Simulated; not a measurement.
# Cl on W(110): change of the work function

Wanted: Δφ(θ) for Cl/W(110), starting from the hollow site.

Method: plane-wave DFT, PBE, built-in PAW.

### 1. The starting structure

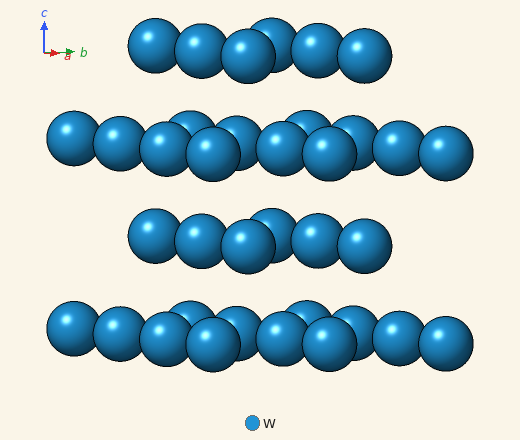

The cell as given, from the side, with the c axis up (tungsten blue). 3×2×1 cells are drawn. Some periodic images of atoms are drawn too.

The cell holds 4 atoms: 4 W. Cell: a = 2.737 Å, b = 2.737 Å, c = 24.703 Å, α = 90.0°, β = 90.0°, γ = 70.5°. Vacuum lies along c.

### 2. The clean slab

The bare slab comes first, as the zero from which every change is counted. The two lowest layers are held at bulk places and the upper ones relax. The dipole correction removes the false field that a one-sided slab makes across the periodic vacuum, so each face gets a flat vacuum level of its own.

input.yaml

```yaml
crystal:
  lattice:
    - [2.2344574285, -1.58, 0.0]
    - [2.2344574285, 1.58, 0.0]
    - [0.0, 0.0, 24.7033722856]
  atoms:
    - { symbol: W, position: [0.0, 0.0, 0.3643227287] }
    - { symbol: W, position: [0.5, 0.5, 0.4547742429] }
    - { symbol: W, position: [0.0, 0.0, 0.5452257571] }
    - { symbol: W, position: [0.5, 0.5, 0.6356772713] }
kpoints:
  mp_grid: { grid: [12, 12, 1] }
hamiltonian:
  xc: pbe
scf:
  occupations: { method: fermi_dirac, width: 0.1 }
  convergence: { dr2_threshold: 1.0e-08 }
efield:
  axis: 3
  dipole_correction: true
  ramp_position: 0.97
  ramp_width: 0.06
relax:
  f_tol: 0.02
  max_steps: 60
  constraints: [{ sites: [0, 1] }]
output:
  write_potential: true
  write_density: true
  volumetric_format: npy
```

Launch:

```
> dft run input.yaml --threads 4 --pin off --max-ram 6144MiB --backend cpu --events-out ev --progress --plain --runs-dir out
```

Numbers of over 12 decimals in the logs are rounded to 6 here.

The log of the run:

```text
Engine: dft, aarch64-unknown-linux-gnu
Pseudopotentials: kind: paw
Pseudopotential: W, paw, valence charge 14, recommended cutoff 420 eV (normal), W.paw
Functional definition: PBE
  parameter kappa = 0.804
  parameter beta = 0.066725
  exchange = pbe_x(kappa = kappa, mu = beta*pi^2/3)
  correlation = pbe_c(beta = beta)
Crystal: 4 atoms, lattice volume = 174.428 Å³
Basis set: ecut = 420 eV, 3461 PW (Γ), exchange–correlation on 40×40×360 points (8 copies of the dense FFT grid, shifted against one another)
Bands: 34, of which v1, the nominal top of the filled ones, is band 28 counted from 1 (27 counted from 0)
Symmetry: 4 space group operations
k-points: 43 of 144
Non-local potential: W, projectors of the file, l = 0: 3, l = 1: 2, l = 2: 2, l = 3: 1
PAW form: soft (Blöchl's): semilocal exchange-correlation on the pseudo side does not see the compensation charge
PAW one-centre angular grid: W, 590 points (default); XC on 64 Gauss nodes
Initial density: superposition of atomic densities (neutral atoms: chi_scale 0, normalization atom), corrected by the library's trained network
Initial wavefunctions: pseudopotential atomic-orbital guess
Functional: x = pbe(κ = 0.804, μ = 0.219515), c = pbe(β = 0.066725)
SCF iter   1: F=—  HF=-41536.547941 eV  |F-HF|=—  |Δ(HF+E_count)|=         —  Δρ=9.69e-3  dr2=1.99e0  ethr=1.77e-3  p=0.000 e·Å  D=4.83e-14 V/Å  ΔV_dip=-0.00 eV  dr2_dipole=2.75e-7  V_vac-E_F(+/−)=5.06/5.06 eV  ⟨swp⟩=7.9  Hψ=15776  notcnv=0  defer=16
efield: sawtooth ramp at fractional position 0.9700 (set: `efield.ramp_position`, or a place that a band, a saddle search or an elastic batch's reference lends), width 0.0600; the density the first Hamiltonian is built on has a dipole p = 0.000 e·Å; the dipole correction subtracts the counter field D = 4.83e-14 V/Å, which shifts the + side's vacuum level by -0.00 eV against the − side's; the planar-averaged density in the ramp window peaks in size at 1.1e-5 e/Å³
automatic band count: the SCF goes on with 40 bands, as 34 were too few: the levels above may hold too much charge
preconditioner: auto → LDOS  [metal: Δε(μ)=0.044 eV  Ē_g=6.098 eV  σ=0.100 eV  W_gap=0.11  n_scr=16 (ndim 8)  ℏωp=13.8 eV  f_vac=0.562  D(μ)=3.18/eV (n_scr^D=14)  β→1.0]
SCF iter   2: F=—  HF=-41536.463453 eV  |F-HF|=—  |Δ(HF+E_count)|=   8.45e-2  Δρ=3.80e-3  dr2=1.53e-1  ethr=1.77e-3  p=-0.000 e·Å  D=-1.41e-5 V/Å  ΔV_dip=0.00 eV  dr2_dipole=9.41e-8  V_vac-E_F(+/−)=4.91/4.91 eV  ⟨swp⟩=2.0  Hψ=2409  notcnv=0  defer=46
SCF iter   3: F=—  HF=-41536.454051 eV  |F-HF|=—  |Δ(HF+E_count)|=   9.40e-3  Δρ=7.33e-4  dr2=4.77e-3  ethr=2.73e-4  p=-0.000 e·Å  D=-5.84e-6 V/Å  ΔV_dip=0.00 eV  dr2_dipole=2.39e-8  V_vac-E_F(+/−)=4.90/4.90 eV  ⟨swp⟩=1.9  Hψ=2195  notcnv=0  defer=48
SCF iter   4: F=—  HF=-41536.453642 eV  |F-HF|=—  |Δ(HF+E_count)|=   4.09e-4  Δρ=2.26e-4  dr2=2.83e-4  ethr=8.51e-6  p=-0.000 e·Å  D=-2.80e-6 V/Å  ΔV_dip=0.00 eV  dr2_dipole=3.72e-9  V_vac-E_F(+/−)=4.90/4.90 eV  ⟨swp⟩=2.2  Hψ=2210  notcnv=0  defer=48
SCF iter   5: F=—  HF=-41536.453616 eV  |F-HF|=—  |Δ(HF+E_count)|=   2.57e-5  Δρ=8.21e-5  dr2=9.88e-6  ethr=5.05e-7  p=-0.000 e·Å  D=-1.58e-6 V/Å  ΔV_dip=0.00 eV  dr2_dipole=4.44e-10  V_vac-E_F(+/−)=4.90/4.90 eV  ⟨swp⟩=2.8  Hψ=2489  notcnv=0  defer=48
SCF iter   6: F=—  HF=-41536.453677 eV  |F-HF|=—  |Δ(HF+E_count)|=   6.09e-5  Δρ=1.85e-5  dr2=1.78e-6  ethr=1.76e-8  p=-0.000 e·Å  D=-3.96e-7 V/Å  ΔV_dip=0.00 eV  dr2_dipole=1.10e-14  V_vac-E_F(+/−)=4.90/4.90 eV  ⟨swp⟩=3.0  Hψ=2816  notcnv=0  defer=46
SCF iter   7: F=—  HF=-41536.453677 eV  |F-HF|=—  |Δ(HF+E_count)|=   1.78e-7  Δρ=5.89e-6  dr2=9.96e-8  ethr=3.18e-9  p=-0.000 e·Å  D=-1.01e-7 V/Å  ΔV_dip=0.00 eV  dr2_dipole=1.15e-12  V_vac-E_F(+/−)=4.90/4.90 eV  ⟨swp⟩=2.1  Hψ=2209  notcnv=0  defer=46
SCF iter   8: F=—  HF=-41536.453677 eV  |F-HF|=—  |Δ(HF+E_count)|=   1.72e-7  Δρ=2.09e-6  dr2=1.13e-8  ethr=1.79e-11  p=-0.000 e·Å  D=-5.65e-8 V/Å  ΔV_dip=0.00 eV  dr2_dipole=6.97e-14  V_vac-E_F(+/−)=4.90/4.90 eV  ⟨swp⟩=12.3  Hψ=12536  notcnv=0
SCF iter   9: F=-41536.453677 eV  HF=-41536.453677 eV  |F-HF|=2.90e-9  |Δ(HF+E_count)|=   2.45e-9  Δρ=6.34e-7  dr2=1.02e-9  ethr=1.79e-11  p=-0.000 e·Å  D=-1.55e-8 V/Å  ΔV_dip=0.00 eV  dr2_dipole=4.30e-15  V_vac-E_F(+/−)=4.90/4.90 eV  ⟨swp⟩=10.8  Hψ=10717  notcnv=0
SCF 1 converged in 9 iterations: F = -41536.453677 eV  dr2 = 1.02e-9
  greatest PAW one-centre occupation: 1.000 electrons in one spin orbital (limit 2), on the W atom at site 0 (counted from 0), in its partial waves of l = 0
relax step   1: F+E_penalty+E_count = -41536.45367728 eV  Δ(F+E_penalty+E_count) = +0.000e0 eV  max|allowed force component| = 6.535e-1 eV/Å  Δτ_max = 0.0000 Å  (9 SCF iters, accepted)
Bands: 40, of which v1, the nominal top of the filled ones, is band 28 counted from 1 (27 counted from 0)
Initial density: handed on by an earlier stage of this run
Initial wavefunctions: those handed on with the density
iter 1 solved again at ethr=9.58e-4 eV; its pass at ethr=3.10e-3 eV (dr2=5.36e-1 eV) is discarded
SCF iter   1: F=—  HF=-41536.451060 eV  |F-HF|=—  |Δ(HF+E_count)|=         —  Δρ=7.55e-3  dr2=5.51e-1  ethr=9.58e-4  p=-0.000 e·Å  D=-4.98e-7 V/Å  ΔV_dip=0.00 eV  dr2_dipole=8.25e-2  V_vac-E_F(+/−)=4.92/4.92 eV  ⟨swp⟩=1.6  Hψ=6453  notcnv=0  defer=49
efield: sawtooth ramp at fractional position 0.9700 (set: `efield.ramp_position`, or a place that a band, a saddle search or an elastic batch's reference lends), width 0.0600; the density the first Hamiltonian is built on has a dipole p = -0.000 e·Å; the dipole correction subtracts the counter field D = -4.98e-7 V/Å, which shifts the + side's vacuum level by +0.00 eV against the − side's; the planar-averaged density in the ramp window peaks in size at 4.2e-6 e/Å³
preconditioner: auto → LDOS  [metal: Δε(μ)=0.008 eV  Ē_g=6.108 eV  σ=0.100 eV  W_gap=0.02  n_scr=16 (ndim 8)  ℏωp=13.8 eV  f_vac=0.561  D(μ)=3.03/eV (n_scr^D=12)  β→1.0]
SCF iter   2: F=—  HF=-41536.439067 eV  |F-HF|=—  |Δ(HF+E_count)|=   1.20e-2  Δρ=5.12e-3  dr2=1.98e-1  ethr=9.58e-4  p=0.007 e·Å  D=7.37e-3 V/Å  ΔV_dip=-0.18 eV  dr2_dipole=2.51e-3  V_vac-E_F(+/−)=4.72/4.90 eV  ⟨swp⟩=2.7  Hψ=2768  notcnv=0  defer=49
SCF iter   3: F=—  HF=-41536.411540 eV  |F-HF|=—  |Δ(HF+E_count)|=   2.75e-2  Δρ=1.14e-3  dr2=8.39e-3  ethr=3.53e-4  p=0.005 e·Å  D=5.11e-3 V/Å  ΔV_dip=-0.13 eV  dr2_dipole=6.86e-5  V_vac-E_F(+/−)=4.79/4.91 eV  ⟨swp⟩=2.4  Hψ=2949  notcnv=0  defer=49
[...]
SCF iter   4: F=—  HF=-41536.466247 eV  |F-HF|=—  |Δ(HF+E_count)|=   1.02e-3  Δρ=1.79e-4  dr2=1.18e-4  ethr=9.14e-6  p=0.004 e·Å  D=3.68e-3 V/Å  ΔV_dip=-0.09 eV  dr2_dipole=5.74e-7  V_vac-E_F(+/−)=4.81/4.90 eV  ⟨swp⟩=2.5  Hψ=2483  notcnv=0  defer=49
SCF iter   5: F=—  HF=-41536.466260 eV  |F-HF|=—  |Δ(HF+E_count)|=   1.35e-5  Δρ=5.43e-5  dr2=8.97e-6  ethr=2.11e-7  p=0.003 e·Å  D=3.19e-3 V/Å  ΔV_dip=-0.08 eV  dr2_dipole=8.65e-7  V_vac-E_F(+/−)=4.82/4.90 eV  ⟨swp⟩=2.2  Hψ=2723  notcnv=0  defer=49
SCF iter   6: F=—  HF=-41536.466316 eV  |F-HF|=—  |Δ(HF+E_count)|=   5.58e-5  Δρ=1.68e-5  dr2=2.41e-6  ethr=1.60e-8  p=0.003 e·Å  D=2.93e-3 V/Å  ΔV_dip=-0.07 eV  dr2_dipole=2.53e-8  V_vac-E_F(+/−)=4.83/4.90 eV  ⟨swp⟩=2.8  Hψ=3011  notcnv=0  defer=49
SCF iter   7: F=—  HF=-41536.466316 eV  |F-HF|=—  |Δ(HF+E_count)|=   9.87e-8  Δρ=6.68e-6  dr2=1.22e-7  ethr=4.30e-9  p=0.003 e·Å  D=2.81e-3 V/Å  ΔV_dip=-0.07 eV  dr2_dipole=1.60e-9  V_vac-E_F(+/−)=4.83/4.90 eV  ⟨swp⟩=2.0  Hψ=2145  notcnv=0  defer=49
SCF iter   8: F=—  HF=-41536.466316 eV  |F-HF|=—  |Δ(HF+E_count)|=   1.35e-7  Δρ=2.67e-6  dr2=2.96e-8  ethr=2.18e-10  p=0.003 e·Å  D=2.77e-3 V/Å  ΔV_dip=-0.07 eV  dr2_dipole=8.00e-10  V_vac-E_F(+/−)=4.83/4.90 eV  ⟨swp⟩=3.0  Hψ=3071  notcnv=0  defer=49
SCF iter   9: F=-41536.466316 eV  HF=-41536.466316 eV  |F-HF|=3.74e-9  |Δ(HF+E_count)|=   1.98e-8  Δρ=7.34e-7  dr2=1.32e-9  ethr=1.79e-11  p=0.003 e·Å  D=2.76e-3 V/Å  ΔV_dip=-0.07 eV  dr2_dipole=5.96e-13  V_vac-E_F(+/−)=4.83/4.90 eV  ⟨swp⟩=11.1  Hψ=11214  notcnv=0
SCF 3 converged in 9 iterations: F = -41536.466316 eV  dr2 = 1.32e-9
relax step   3: F+E_penalty+E_count = -41536.46631625 eV  Δ(F+E_penalty+E_count) = -1.264e-2 eV  max|allowed force component| = 9.000e-2 eV/Å  Δτ_max = 0.0345 Å  (9 SCF iters, accepted)
SCF iter   1: F=—  HF=-41536.467006 eV  |F-HF|=—  |Δ(HF+E_count)|=         —  Δρ=7.95e-4  dr2=4.51e-3  ethr=1.73e-4  p=0.003 e·Å  D=2.76e-3 V/Å  ΔV_dip=-0.07 eV  dr2_dipole=5.29e-4  V_vac-E_F(+/−)=4.83/4.90 eV  ⟨swp⟩=2.1  Hψ=2956  notcnv=0  defer=49
efield: sawtooth ramp at fractional position 0.9700 (set: `efield.ramp_position`, or a place that a band, a saddle search or an elastic batch's reference lends), width 0.0600; the density the first Hamiltonian is built on has a dipole p = 0.003 e·Å; the dipole correction subtracts the counter field D = 2.76e-3 V/Å, which shifts the + side's vacuum level by -0.07 eV against the − side's; the planar-averaged density in the ramp window peaks in size at 2.5e-6 e/Å³
preconditioner: auto → LDOS  [metal: Δε(μ)=0.042 eV  Ē_g=6.069 eV  σ=0.100 eV  W_gap=0.10  n_scr=16 (ndim 8)  ℏωp=13.8 eV  f_vac=0.561  D(μ)=3.08/eV (n_scr^D=14)  β→1.0]
SCF iter   2: F=—  HF=-41536.466782 eV  |F-HF|=—  |Δ(HF+E_count)|=   2.25e-4  Δρ=3.58e-4  dr2=1.22e-3  ethr=8.05e-6  p=0.002 e·Å  D=2.05e-3 V/Å  ΔV_dip=-0.05 eV  dr2_dipole=4.65e-5  V_vac-E_F(+/−)=4.85/4.90 eV  ⟨swp⟩=2.0  Hψ=2582  notcnv=0  defer=49
SCF iter   3: F=—  HF=-41536.466693 eV  |F-HF|=—  |Δ(HF+E_count)|=   8.84e-5  Δρ=1.37e-4  dr2=1.44e-4  ethr=2.17e-6  p=0.002 e·Å  D=2.31e-3 V/Å  ΔV_dip=-0.06 eV  dr2_dipole=1.26e-5  V_vac-E_F(+/−)=4.84/4.90 eV  ⟨swp⟩=2.0  Hψ=2277  notcnv=0  defer=49
SCF iter   4: F=—  HF=-41536.466668 eV  |F-HF|=—  |Δ(HF+E_count)|=   2.55e-5  Δρ=3.26e-5  dr2=6.82e-6  ethr=2.57e-7  p=0.002 e·Å  D=2.20e-3 V/Å  ΔV_dip=-0.05 eV  dr2_dipole=8.20e-7  V_vac-E_F(+/−)=4.84/4.90 eV  ⟨swp⟩=3.4  Hψ=3097  notcnv=0  defer=49
SCF iter   5: F=—  HF=-41536.466723 eV  |F-HF|=—  |Δ(HF+E_count)|=   5.51e-5  Δρ=1.10e-5  dr2=2.53e-7  ethr=1.22e-8  p=0.002 e·Å  D=2.19e-3 V/Å  ΔV_dip=-0.05 eV  dr2_dipole=5.43e-9  V_vac-E_F(+/−)=4.84/4.90 eV  ⟨swp⟩=2.5  Hψ=2375  notcnv=0  defer=49
SCF iter   6: F=—  HF=-41536.466723 eV  |F-HF|=—  |Δ(HF+E_count)|=   2.64e-7  Δρ=4.53e-6  dr2=3.51e-8  ethr=4.52e-10  p=0.002 e·Å  D=2.20e-3 V/Å  ΔV_dip=-0.05 eV  dr2_dipole=1.68e-10  V_vac-E_F(+/−)=4.84/4.90 eV  ⟨swp⟩=2.8  Hψ=3016  notcnv=0  defer=49
SCF iter   7: F=-41536.466723 eV  HF=-41536.466723 eV  |F-HF|=5.69e-9  |Δ(HF+E_count)|=   7.88e-8  Δρ=1.73e-6  dr2=9.35e-9  ethr=1.79e-11  p=0.002 e·Å  D=2.20e-3 V/Å  ΔV_dip=-0.05 eV  dr2_dipole=1.03e-12  V_vac-E_F(+/−)=4.84/4.90 eV  ⟨swp⟩=11.5  Hψ=11409  notcnv=0
SCF 4 converged in 7 iterations: F = -41536.466723 eV  dr2 = 9.35e-9
relax step   4: F+E_penalty+E_count = -41536.46672319 eV  Δ(F+E_penalty+E_count) = -4.069e-4 eV  max|allowed force component| = 1.129e-2 eV/Å  Δτ_max = 0.0139 Å  (7 SCF iters, accepted)
NSCF: frozen V_eff on 43 k-points
the band table was solved once a step of the walk had ended and its energy, with any forces and stress, was formed, with the checks that follow a solve (9071 applications of the Hamiltonian). They found nothing against the state; the energy, forces and stress were not computed again (output.eigenvalues in the input reference)
WARN: The output density's exchange-correlation potential varies sharply where the density is thin. Do not read a vacuum level from v_tot or v_xc, or from such a field of the output density. On a cell that repeats whose density bears no net charge and no dipole along the vacuum's axis use v_es (v_loc + v_h of the components); under efield.dipole_correction with no amplitude use v_es + v_field, which holds any externa [...]
SCF converged after 7 iterations
Free energy (F): -41536.466723 eV
Harris-Foulkes:  -41536.466723 eV  (|F-HF|=5.69e-9)
Internal energy: -41536.366955 eV  (E = F + TS)
E sigma→0 (E₀):  -41536.416839 eV
Entropy (-TS):   -0.099768 eV (-24.942 meV/atom)
Fermi energy:    5.203880 eV
Dipole field:    D = 0.002197 V/Å  (p = 0.002118 e·Å, saw-weighted, corrected)
Work function:   Φ+ = 4.8447 eV   Φ− = 4.8989 eV
Levels:          The Fermi level and band energies are counted from a zero that moves with the ramp; work functions are not
--- Per-component energies (eV) ---
  E_band       = -1291.057248
  E_kinetic    = 1792.505388
  E_local      = -71121.558076  (includes V_loc(G=0)·N_el)
  E_nonlocal   = 4.576205
  E_hartree    = 34741.224890
  E_xc         = -1063.352008
  E_vxc        = -949.335306  (∫ρ·V_xc dr)
  E_paw        = -34249.938995  (= ΣΔE_a)
  E_vpaw       = -499.704010  (= ΣTr[D̂ρ^β])
  E_aug_tail   = -0.000235  (compensation charges beyond the density's cutoff)
  E_efield     = 0.000002  (sawtooth field / dipole correction)
  E_vefield    = -0.001025  (∫n·V_field dr)
  E_ewald      = 28360.175874
  E_smearing   = -0.099768  (= −TS)
  E_closure    = -0.000000  (closes the sum)
  Σ components = -41536.466723   (vs F -41536.466723, Δ=0.00e0)
--- Forces (eV/Å), atoms counted from 1 ---
  atom   1  W      0.00000000     0.00000000     0.36117714
  atom   2  W      0.00000000    -0.00000000    -0.34159757
  atom   3  W      0.00000000    -0.00000000    -0.00830034
  atom   4  W      0.00000000    -0.00000000    -0.01129449
  max |Σ_I F_I| component: 1.53e-5 eV/Å
--- Band table (eV; the first three rows and the last of 43) ---
  k-point 0: bands = [... 24 lower, 3.7540, 3.7892, 3.9762, 4.5401, 4.8127, 5.7605, 6.0199, 6.9297, ... 8 higher]
  k-point 1: bands = [... 24 lower, 3.5720, 3.7614, 4.1231, 4.4811, 4.8136, 5.3411, 6.2452, 6.7515, ... 8 higher]
  k-point 2: bands = [... 24 lower, 3.3977, 3.5331, 3.9616, 4.3822, 4.9156, 5.2947, 6.6226, 6.6532, ... 8 higher]
  k-point 42: bands = [... 24 lower, 3.7933, 5.7375, 5.8442, 6.2645, 6.3571, 6.8712, 7.2505, 8.8378, ... 8 higher]
--- Relaxed structure (4 steps of the walk, 3 accepted, 0 SCFs on fresh bases) ---
  F+E_penalty+E_count = -41536.46672319 eV   max|allowed force component| = 1.129e-2 eV/Å
  atoms:
    - { symbol: W, position: [0.0, 0.0, 0.3643227287] }
    - { symbol: W, position: [0.5, 0.5, 0.4547742429] }
    - { symbol: W, position: [-6.653931166577865e-19, 6.653931166577865e-19, 0.546759] }
    - { symbol: W, position: [0.5, 0.5, 0.635499] }
```

Run time: 27 s. Hardware: 4 threads of Arm Neoverse V1, shared host; peak memory 0.59 GiB; 1.8 min of CPU time.

The steps of the relaxation:

```csv
step,energy less that of the first step (eV),largest force component (eV/Å)
1,0.0000,0.6535
2,0.0440,1.3654
3,-0.0126,0.0900
4,-0.0130,0.0113
```

Relaxation step 2 was tried and not accepted.

Forces are held to the 4 operations that the run works with; a distortion that breaks them can't arise in this run.

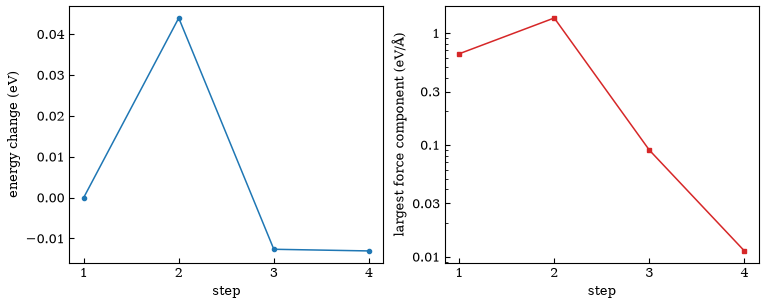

Energy and largest force along the relaxation.

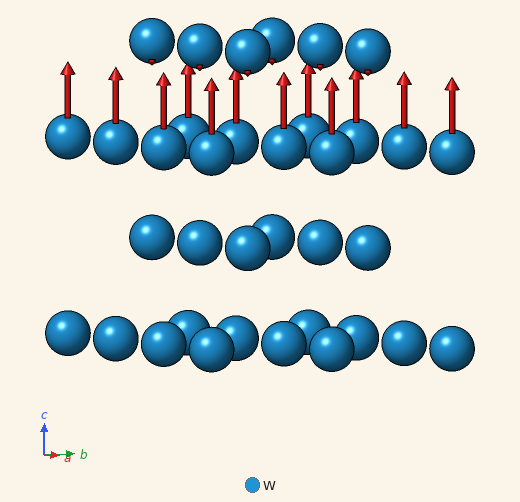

Displacements in the relaxation, exaggerated; the longest in the cell stands for 0.04 Å. 3×2×1 cells are drawn. Some periodic images of atoms are drawn too.

The atoms that moved most (Å):

```csv
atom,dx,dy,dz,length
W3,0.000,0.000,0.038,0.038
```

This step gave:

```
energy at zero smearing        : -41536.4168 eV
work function, upper face      : 4.845 eV
work function, lower face      : 4.899 eV
dipole along the normal        : 0.002118 e·Å
step between the vacuum levels : -0.05428 eV
```

Running mean over 2.234 Å of the planar mean; the ramp of the sawtooth is left out. The electron's electrostatic potential energy less the Fermi level by z:

```csv
z (Å),electron's electrostatic potential energy less the Fermi level (eV)
4,4.90
5,4.89
6,4.75
7,3.30
8,-5.75
9,-12.2
10,-12.6
11,-12.7
12,-12.5
13,-12.6
14,-13.0
15,-12.9
16,-11.5
17,-2.27
18,4.06
19,4.78
20,4.84
21,4.84
```

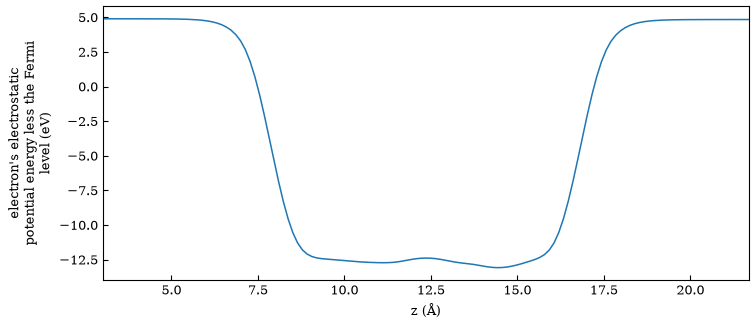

Electron's electrostatic potential energy less the Fermi level against z.

The relaxation took 4 steps and lowered the energy by 0.013 eV; the largest force on the free atoms ends at 0.011 eV/Å.

The work function of the upper face is 4.84 eV.

(Continued in part 2 of 3.)

[Logs are printed without paths, hosts, clocks, repeated set-up lines and the standing remarks that a program may print on its own settings, such as how far it seeks lower states.]

[Hosts, paths, dates, database ids (printed as entryN), source tags and the programs' standing remarks are cut or masked in the printed files.]

[Maps of the electrostatic potential energy from the program leave out the sawtooth potential of an applied field or a dipole correction, so their vacuum need not be flat; planar profiles and work functions include it.]
